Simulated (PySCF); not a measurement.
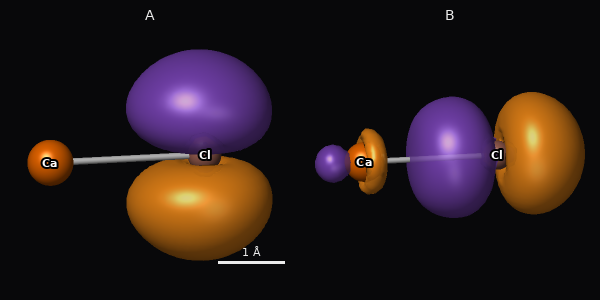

CaCl (doublet). Two frontier β-spin orbitals, each drawn at the value that holds 80 % of its norm (orange and purple are the two phases), in no order; of a degenerate pair one member is drawn.

Theory: PySCF 2.14.0, PBE0/x2c-TZVPall, spin-free X2C-1e, Gaussian nucleus, at a bond length of 2.435 Å.

Label each orbital by symmetry, say whether it is occupied, and order them by energy.

Orbital B: σ, occupied in this spin, −8.57 eV; mainly on Cl (90 %).
Orbital A: π, occupied in this spin, −8.03 eV; mainly on Cl (95 %).
